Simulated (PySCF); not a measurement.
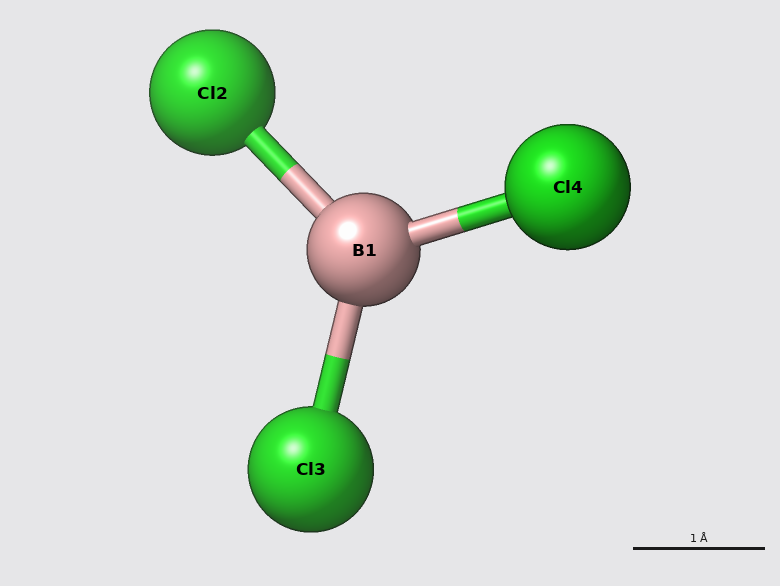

The view is orthographic, and the bar gives the scale. The geometry was computed by an optimisation with PBE0/def2-TZVP.

Give an XYZ file in the frame of the picture: x to the right, y up, z towards the viewer, origin at the mean of the atomic positions.

```xyz
4
BCl3
B    0.00   0.00   0.00
Cl  -1.16   1.21  -0.47
Cl  -0.40  -1.69  -0.11
Cl   1.57   0.48   0.58
```

Timing: the calculation behind this (4 atoms in its input) needed 15 s on 4 threads (processor not recorded).
